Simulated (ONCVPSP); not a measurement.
## Pseudopotential generation for Es

- system: einsteinium (Es, Z = 99), core [Xe] 4f14, reference valence 5d10 5f11 6s2 6p6 7s2, valence charge 31.
- method: ONCV potential, PBE, scalar-relativistic, made with ONCVPSP 4.0.1

Summary:

- outcome: generated, with a ghost state
- cutoffs needed: 59 Ha and 68 Ha (the cutoffs at which the residual kinetic energy of the hardest occupied pseudo-wave falls to 1 and 0.1 mHa per electron)
- ghost test: GHOST(-) flagged for s at -172.6 eV; GHOST(+) flagged for p at -11.6 eV
- largest excitation error: +288 meV (all-electron minus pseudo) for 5d10 5f10 6s2 6p6 6d1 7s1, out of 4 test configurations
- rms error of d²Exc/dni dnj: 3.81 mHa without and 2.05 mHa with the model core
- range over which the phases arctan(r R′/R) at the test radius agree within 0.05 rad (a looser test near the poles than one of phase shifts): s: up to about 4.9 Ha; p: over the whole range computed; d: up to about 0.2 Ha; f: over the whole range computed
- hardware: 1 CPU thread, shared host
- wall time: 5.4 s

Notes:

The potential has a bound ghost state, so it can't be used as it stands. Warnings of the program, in the generation or the tests: wellstate: negative energy specified for n= 7 l= 1.

Input file:
```
# ATOM AND REFERENCE CONFIGURATION
# atsym  z   nc   nv     iexc    psfile
  Es 99.00   12    5        4      upf
#
#   n    l    f
    1    0    2.00
    2    0    2.00
    2    1    6.00
    3    0    2.00
    3    1    6.00
    3    2   10.00
    4    0    2.00
    4    1    6.00
    4    2   10.00
    4    3   14.00
    5    0    2.00
    5    1    6.00
    5    2   10.00
    5    3   11.00
    6    0    2.00
    6    1    6.00
    7    0    2.00
#
# PSEUDOPOTENTIAL AND OPTIMIZATION
# lmax
    3
#
#   l,   rc,      ep,       ncon, nbas, qcut
    0    2.05    0.00    4    9    4.50
    1    1.80    0.00    4    7    5.10
    2    1.30    0.00    5    9   13.50
    3    1.35    0.00    3    7   11.80
#
# LOCAL POTENTIAL
# lloc, lpopt,  rc(5),   dvloc0
    2    5    1.30    0.00
#
# VANDERBILT-KLEINMAN-BYLANDER PROJECTORs
# l, nproj, debl
    0    2    3.10
    1    2    0.40
    2    0    3.80
    3    2    1.50
#
# MODEL CORE CHARGE
# icmod, fcfact, rcfact
    3    4.00    1.35
#
# LOG DERIVATIVE ANALYSIS
# epsh1, epsh2, depsh
   -6.00    5.00    0.04
#
# OUTPUT GRID
# rlmax, drl
    6.00    0.01
#
# TEST CONFIGURATIONS
# ncnf
    4
# nvcnf
#   n    l    f
    5
    5    2   10.00
    5    3   11.00
    6    0    2.00
    6    1    6.00
    7    0    1.00
#
    5
    5    2   10.00
    5    3   11.00
    6    0    2.00
    6    1    6.00
    7    0    0.00
#
    5
    5    2   10.00
    5    3   10.00
    6    0    2.00
    6    1    6.00
    7    0    0.00
#
    6
    5    2   10.00
    5    3   10.00
    6    0    2.00
    6    1    6.00
    7    0    1.00
    6    2    1.00
#
```

Launched with:
```bash
oncvpsp.x < Es.dat > Es.out
```

Log (extracts):
```
ONCVPSP  (Optimized Norm-Conservinng Vanderbilt PSeudopotential)
scalar-relativistic version 4.0.1

#   n    l    f        energy (Ha)
    1    0    2.00    -5.1219736E+03
    2    0    2.00    -9.8559135E+02
    2    1    6.00    -7.9381613E+02
    3    0    2.00    -2.5450536E+02
    3    1    6.00    -2.0223423E+02
    3    2   10.00    -1.6236223E+02
    4    0    2.00    -6.7505962E+01
    4    1    6.00    -5.0510092E+01
    4    2   10.00    -3.5322650E+01
    4    3   14.00    -1.9865053E+01
    5    0    2.00    -1.5421928E+01
    5    1    6.00    -9.9998670E+00
    5    2   10.00    -4.8314871E+00
    5    3   11.00    -1.6644394E-01
    6    0    2.00    -2.1375039E+00
    6    1    6.00    -9.0136860E-01
    7    0    2.00    -1.4731087E-01

Reference configufation results
  iterations    36
  all-electron total energy (Ha)   -3.38310237D+04

Begin loop to  construct optimized pseudo wave functions
and semi-local pseudopoentials for all angular momenta

Calculating optimized projector #   1

 for l=   0

    Fraction of norm inside rc  0.955113
    Optimizing pswf for qcut=   4.51 a_B^-1,  ecut=  10.17 Ha
    Residual kinetic energy error=  3.54D-04 Ha

    Energy error per electron        Cutoff
         Ha          eV             Ha
         0.01000     0.27211        4.26
         0.00100     0.02721        8.85
         0.00010     0.00272       33.93
         0.00001     0.00027       58.22

Calculating optimized projector #   2

 for l=   0

    Fraction of norm inside rc  0.055443
    Optimizing pswf for qcut=   4.51 a_B^-1,  ecut=  10.17 Ha
    Residual kinetic energy error=  2.62D-04 Ha

    Energy error per electron        Cutoff
         Ha          eV             Ha
         0.01000     0.27211        2.79
         0.00100     0.02721        8.35
         0.00010     0.00272       15.49
         0.00001     0.00027       59.79

WARNING wellstate: negative energy specified for n= 7 l=  1
WARNING scattering state with energy  0.25000000
WARNING will be used for the first projector

   Wellstate for l =  1  n =  7
     eigenvalue =   0.2500
     asymptotic potential =   0.7500
     half-point radius =  4.6689

Calculating optimized projector #   1

 for l=   1

    Fraction of norm inside rc  0.670120
    Optimizing pswf for qcut=   5.09 a_B^-1,  ecut=  12.95 Ha
    Residual kinetic energy error=  2.18D-03 Ha

    Energy error per electron        Cutoff
         Ha          eV             Ha
         0.01000     0.27211        9.40
         0.00100     0.02721       21.02
         0.00010     0.00272       42.88
         0.00001     0.00027       53.52

Calculating optimized projector #   2

 for l=   1

    Fraction of norm inside rc  0.089036
    Optimizing pswf for qcut=   5.09 a_B^-1,  ecut=  12.95 Ha
    Residual kinetic energy error=  8.80D-04 Ha

    Energy error per electron        Cutoff
         Ha          eV             Ha
         0.01000     0.27211        4.58
         0.00100     0.02721       12.77
         0.00010     0.00272       24.69
         0.00001     0.00027       43.50

Calculating optimized projector #   1

 for l=   2

    Fraction of norm inside rc  0.966638
    Optimizing pswf for qcut=  13.50 a_B^-1,  ecut=  91.16 Ha
    Residual kinetic energy error=  6.44D-08 Ha

    Energy error per electron        Cutoff
         Ha          eV             Ha
         0.01000     0.27211       49.49
         0.00100     0.02721       59.48
         0.00010     0.00272       67.77
         0.00001     0.00027       74.93

   Wellstate for l =  3  n =  6
     eigenvalue =   1.3336
     asymptotic potential =   1.8336
     half-point radius =  3.1210

Calculating optimized projector #   1

 for l=   3

    Fraction of norm inside rc  0.720768
    Optimizing pswf for qcut=  11.79 a_B^-1,  ecut=  69.45 Ha
    Residual kinetic energy error=  8.45D-06 Ha

    Energy error per electron        Cutoff
         Ha          eV             Ha
         0.01000     0.27211       48.83
         0.00100     0.02721       56.82
         0.00010     0.00272       62.96
         0.00001     0.00027       70.25

Calculating optimized projector #   2

 for l=   3

    Fraction of norm inside rc  0.097715
    Optimizing pswf for qcut=  11.79 a_B^-1,  ecut=  69.45 Ha
    Residual kinetic energy error=  5.19D-06 Ha

    Energy error per electron        Cutoff
         Ha          eV             Ha
         0.01000     0.27211       45.03
         0.00100     0.02721       54.76
         0.00010     0.00272       61.91
         0.00001     0.00027       68.22

Construct Vanderbilt / Kleinmman-Bylander projectors

B matrix Hermiticity error, ll=   0
   1   2    2.2136E-04

  Orthonormal projector coefficients  1.7398E+01  1.9704E+00

B matrix Hermiticity error, ll=   1
   1   2    1.3357E-04

  Orthonormal projector coefficients  1.4584E+01  1.7810E+00

B matrix Hermiticity error, ll=   3
   1   2    3.5924E-04

  Orthonormal projector coefficients -3.3176E+00 -1.3406E+00

Model core correction analysis
  based on d2Exc/dn_idn_j

d2excae - all-electron derivatives

   -2.541631D-02   -1.556779D-02   -7.964193D-03   -3.706788D-03
   -5.291167D-04
   -1.556784D-02   -1.511843D-02   -1.446748D-02   -1.062015D-02
   -1.832959D-03
   -7.964124D-03   -1.446735D-02   -2.152572D-02   -1.671569D-02
   -1.153687D-03
   -3.706757D-03   -1.061999D-02   -1.671562D-02   -1.942735D-02
   -3.287517D-03
   -5.291172D-04   -1.832571D-03   -1.153438D-03   -3.286432D-03
   -2.586328D-02

d2excps - pseudofunction derivatives with no core correction

   -3.716964D-02   -1.957806D-02   -1.653799D-02   -5.213977D-03
   -1.106646D-03
   -1.957820D-02   -1.806273D-02   -1.634441D-02   -1.204405D-02
   -1.905925D-03
   -1.653829D-02   -1.634438D-02   -1.792225D-02   -1.478189D-02
   -1.070750D-03
   -5.213984D-03   -1.204390D-02   -1.478174D-02   -1.918447D-02
   -3.221700D-03
   -1.106663D-03   -1.905537D-03   -1.070420D-03   -3.220615D-03
   -2.585995D-02

rms 2nd derivative error    3.809825E-03

rmatch, rhocmatch    0.6132   66.1255

Teter function model core charge with specified parameters

d2excps - pseudofunction derivatives with core correction

   -2.758480D-02   -1.676964D-02   -1.304315D-02   -4.829207D-03
   -8.205213D-04
   -1.676967D-02   -1.706987D-02   -1.554285D-02   -1.194240D-02
   -1.840428D-03
   -1.304318D-02   -1.554282D-02   -1.653528D-02   -1.466539D-02
   -9.547138D-04
   -4.829196D-03   -1.194225D-02   -1.466525D-02   -1.917998D-02
   -3.211502D-03
   -8.205251D-04   -1.840039D-03   -9.544597D-04   -3.210417D-03
   -2.585021D-02

rms 2nd derivative error    2.048957E-03

Pseudoatom total energy -412.771095

Diagnostic tests using Vanderbilt-Kleinman-Bylander pseudopotentials
  1 or more projectors used as specified by nproj input data

   l    rcore       rmatch      e in        delta e   norm test  slope test

   0   2.0529349   2.1152665  -2.1375039   0.0000023   1.0002159   1.0002072
   0   2.0529349   2.1152665  -0.1473109   0.0000019   1.0000304   1.0000247

   1   1.8105795   1.8655526  -0.9013686  -0.0000146   1.0000693   1.0000727
   1   1.8105795   1.8655526   0.2500000   0.0000146   1.0002074   1.0002074

   2   1.3029527   1.3425132  -4.8314871  -0.0000032   0.9999934   1.0000010

   3   1.3505682   1.3915744  -0.1664439  -0.0000631   1.0002283   1.0001400
   3   1.3505682   1.3915744   1.3335561  -0.0000434   1.0006154   1.0006154

 Testing for bound ghosts
   n   l    E NL Schr. Eq   E Basis Diag.   E Cutoff

       0                       -6.343721     83.32  WARNING - GHOST(-)
   1   0       -2.137502       -2.137500     83.32
   2   0       -0.147309       -0.110832     83.32

   2   1       -0.901383       -0.901194     67.83

   4   3       -0.166507       -0.162744    162.43

 Testing for highly-localized positive-energy ghosts
       l    <radius>/rc     E Basis Diag.   E Cutoff

       1        0.243357       -0.426122     67.83  WARNING - GHOST(+)

Test configuration 0

   n   l     f        eae           eps        diff
   1   0  2.0000-5121.97361717
   2   0  2.0000 -985.59135241
   2   1  6.0000 -793.81612780
   3   0  2.0000 -254.50536421
   3   1  6.0000 -202.23423365
   3   2 10.0000 -162.36223196
   4   0  2.0000  -67.50596161
   4   1  6.0000  -50.51009204
   4   2 10.0000  -35.32264959
   4   3 14.0000  -19.86505281
   5   0  2.0000  -15.42192796
   5   1  6.0000   -9.99986697
   5   2 10.0000   -4.83148706   -4.83149028   -3.21D-06
   5   3 11.0000   -0.16644394   -0.16650703   -6.31D-05
   6   0  2.0000   -2.13750386   -2.13750161    2.26D-06
   6   1  6.0000   -0.90136860   -0.90138316   -1.46D-05
   7   0  2.0000   -0.14731087   -0.14730899    1.88D-06

    Total energies and differences
      AE_ref= -3.38310237D+04  AE_tst= -3.38310237D+04  dif=  0.00D+00
      PS_ref= -4.12771095D+02  PS_tst= -4.12771095D+02  dif=  7.45D-12
      PSP excitation error= -7.45D-12

Test configuration 1

   n   l     f        eae           eps        diff
   1   0  2.0000-5122.22116131
   2   0  2.0000 -985.83797903
   2   1  6.0000 -794.06276565
   3   0  2.0000 -254.75119408
   3   1  6.0000 -202.48005763
   3   2 10.0000 -162.60807591
   4   0  2.0000  -67.75191116
   4   1  6.0000  -50.75606012
   4   2 10.0000  -35.56860915
   4   3 14.0000  -20.11092834
   5   0  2.0000  -15.66798689
   5   1  6.0000  -10.24613026
   5   2 10.0000   -5.07811278   -5.07913420   -1.02D-03
   5   3 11.0000   -0.41365368   -0.41396631   -3.13D-04
   6   0  2.0000   -2.38642597   -2.38626702    1.59D-04
   6   1  6.0000   -1.14971590   -1.14954701    1.69D-04
   7   0  1.0000   -0.34764370   -0.34763191    1.18D-05

    Total energies and differences
      AE_ref= -3.38310237D+04  AE_tst= -3.38307789D+04  dif=  2.45D-01
      PS_ref= -4.12771095D+02  PS_tst= -4.12526022D+02  dif=  2.45D-01
      PSP excitation error= -1.81D-04

Test configuration 2

   n   l     f        eae           eps        diff
   1   0  2.0000-5122.50818889
   2   0  2.0000 -986.12352127
   2   1  6.0000 -794.34831960
   3   0  2.0000 -255.03548598
   3   1  6.0000 -202.76433851
   3   2 10.0000 -162.89238817
   4   0  2.0000  -68.03637061
   4   1  6.0000  -51.04054202
   4   2 10.0000  -35.85307439
   4   3 14.0000  -20.39526464
   5   0  2.0000  -15.95254593
   5   1  6.0000  -10.53096650
   5   2 10.0000   -5.36342455   -5.36627579   -2.85D-03
   5   3 11.0000   -0.69914656   -0.69992227   -7.76D-04
   6   0  2.0000   -2.67433431   -2.67410064    2.34D-04
   6   1  6.0000   -1.43517667   -1.43472128    4.55D-04

    Total energies and differences
      AE_ref= -3.38310237D+04  AE_tst= -3.38303202D+04  dif=  7.04D-01
      PS_ref= -4.12771095D+02  PS_tst= -4.12067094D+02  dif=  7.04D-01
      PSP excitation error= -5.00D-04

Test configuration 3

   n   l     f        eae           eps        diff
   1   0  2.0000-5123.08986087
   2   0  2.0000 -986.71412263
   2   1  6.0000 -794.93854623
   3   0  2.0000 -255.63530419
   3   1  6.0000 -203.36417527
   3   2 10.0000 -163.49198236
   4   0  2.0000  -68.63464981
   4   1  6.0000  -51.63843888
   4   2 10.0000  -36.45097380
   4   3 14.0000  -20.99417731
   5   0  2.0000  -16.54781622
   5   1  6.0000  -11.12250480
   5   2 10.0000   -5.94749889   -5.94665167    8.47D-04
   5   3 10.0000   -1.24461561   -1.24326792    1.35D-03
   6   0  2.0000   -3.20305734   -3.20980426   -6.75D-03
   6   1  6.0000   -1.92028736   -1.92029399   -6.63D-06

    Total energies and differences
      AE_ref= -3.38310237D+04  AE_tst= -3.38293520D+04  dif=  1.67D+00
      PS_ref= -4.12771095D+02  PS_tst= -4.11100607D+02  dif=  1.67D+00
      PSP excitation error=  1.29D-03

Test configuration 4

   n   l     f        eae           eps        diff
   1   0  2.0000-5122.41607722
   2   0  2.0000 -986.04119478
   2   1  6.0000 -794.26558416
   3   0  2.0000 -254.96557694
   3   1  6.0000 -202.69450325
   3   2 10.0000 -162.82202583
   4   0  2.0000  -67.96501615
   4   1  6.0000  -50.96878400
   4   2 10.0000  -35.78132001
   4   3 14.0000  -20.32483331
   5   0  2.0000  -15.87845539
   5   1  6.0000  -10.45267692
   5   2 10.0000   -5.27663835   -5.26788395    8.75D-03
   5   3 10.0000   -0.57573706   -0.56910778    6.63D-03
   6   0  2.0000   -2.53022654   -2.53292606   -2.70D-03
   6   1  6.0000   -1.26019002   -1.25663881    3.55D-03
   7   0  1.0000   -0.37967933   -0.37841568    1.26D-03
   6   2  1.0000   -0.28145682   -0.28725475   -5.80D-03

    Total energies and differences
      AE_ref= -3.38310237D+04  AE_tst= -3.38305399D+04  dif=  4.84D-01
      PS_ref= -4.12771095D+02  PS_tst= -4.12297865D+02  dif=  4.73D-01
      PSP excitation error=  1.06D-02
```

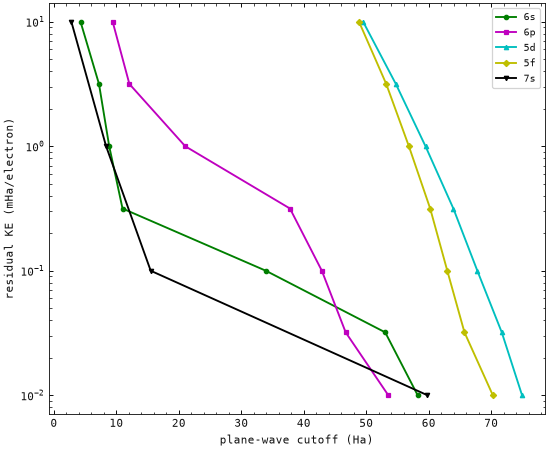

Residual kinetic energy of the pseudo-waves (the first of each channel, and further valence shells) beyond the plane-wave cutoff, as the generator prints it.

- Cutoffs for the occupied states: 59 Ha for 1 mHa and 68 Ha for 0.1 mHa per electron. The first is set by 5d.
- Cutoffs for 1 mHa per electron: 5d: 59 Ha; 5f: 57 Ha; 6p: 21 Ha; 6s: 8.8 Ha; 7s: 8.3 Ha. The potential isn't sound: its ghost test gives GHOST(-) flagged for s at -172.6 eV; GHOST(+) flagged for p at -11.6 eV.

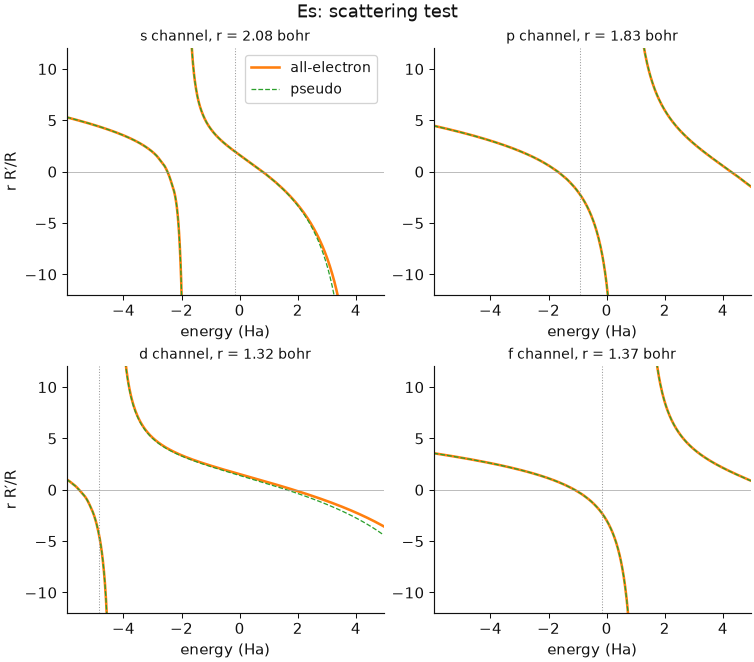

Logarithmic derivatives r R′/R at the test radius against energy, all-electron atom (solid) and pseudo-atom (dashed). Here R(r) is the radial function. The dotted line marks the reference energy of the channel.

- Ghost states: the plot shows none: pseudo and all-electron curves have the same branches in all channels drawn. The separate test gives: GHOST(-) flagged for s at -172.6 eV; GHOST(+) flagged for p at -11.6 eV. The bound ghosts lie below the range of the plot.
- Zeros of the logarithmic derivative: s: all-electron -2.5 and 0.8 Ha, pseudo -2.5 and 0.8 Ha; p: all-electron -1.7 and 4.3 Ha, pseudo -1.7 and 4.3 Ha; d: all-electron -5.5 and 1.8 Ha, pseudo -5.5 and 1.6 Ha; f: all-electron -1.1 Ha, pseudo -1.1 Ha.

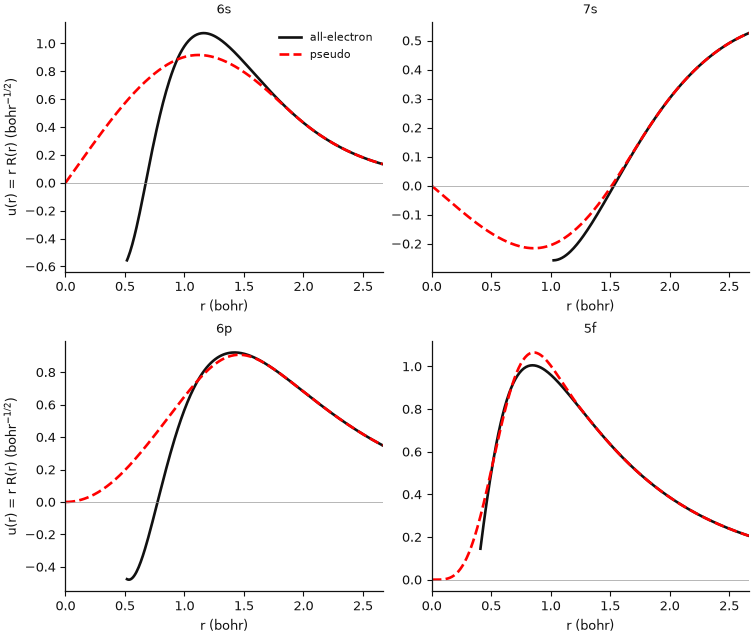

Pseudo-waves (dashed) against the all-electron radial functions (solid). The innermost oscillations of some all-electron curves aren't drawn. Reference configuration 5d10 5f11 6s2 6p6 7s2.

- Matching radii: 6s at 2.05 bohr; 7s at 2.05 bohr; 6p at 1.80 bohr; 5f at 1.35 bohr. The curves merge smoothly, so the plot gives these only roughly.
- Nodes of the pseudo-waves: 6s has no node; 7s has a node at about 1.5 bohr; 6p has no node; 5f has no node. A node in 7s is expected, since a lower shell of the same l is also in the valence and the two must stay orthogonal.
- Cutoffs needed: 59 Ha (loose) and 68 Ha (tight), as the cutoffs at which the residual kinetic energy of the hardest occupied pseudo-wave falls to 1 and 0.1 mHa per electron.

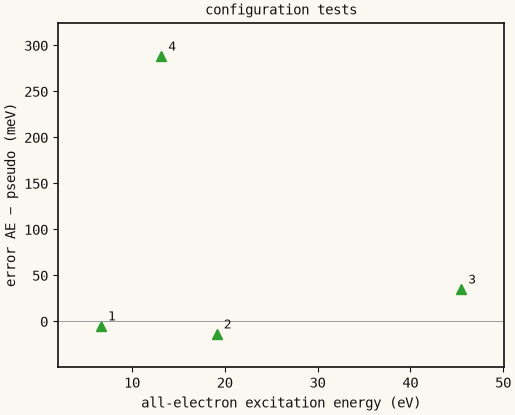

Errors, all-electron minus pseudo, of the energies of valence configurations relative to the unpolarised reference 5d10 5f11 6s2 6p6 7s2. Points: 1 = 5d10 5f11 6s2 6p6 7s1; 2 = 5d10 5f11 6s2 6p6 7s0; 3 = 5d10 5f10 6s2 6p6 7s0; 4 = 5d10 5f10 6s2 6p6 6d1 7s1.

- Worst configuration: 5d10 5f10 6s2 6p6 6d1 7s1 (charge +1): the error is +288 meV on an all-electron energy of +13.17 eV relative to the reference, or 2.2 %.
- Errors in meV: 5d10 5f11 6s2 6p6 7s1: -4.9; 5d10 5f11 6s2 6p6 7s0: -14; 5d10 5f10 6s2 6p6 7s0: +35; 5d10 5f10 6s2 6p6 6d1 7s1: +288.
- Configurations within 10 meV and within 50 meV: 1 and 3 of 4.
